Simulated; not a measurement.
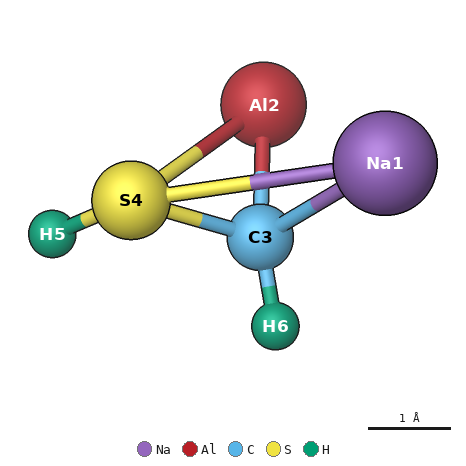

Orthographic view with a scale bar. The geometry was computed by an optimisation with PBE-D4/def2-SVP. No frequency run is at hand to confirm it as a minimum.

Give an XYZ file in the frame of the picture: x to the right, y up, z towards the viewer, origin at the mean of the atomic positions.

```xyz
6
CH2AlNaS
Na   1.94   0.59   1.40
Al   0.44   1.31  -1.24
C    0.40  -0.32  -0.22
S   -1.19   0.13   0.59
H   -2.17  -0.28  -0.30
H    0.58  -1.42  -0.22
```

Cost: the run behind this (6 atoms in its input) took 33 s of wall time on 2 threads of Arm Neoverse V2. The host was shared, and the program was a development build.
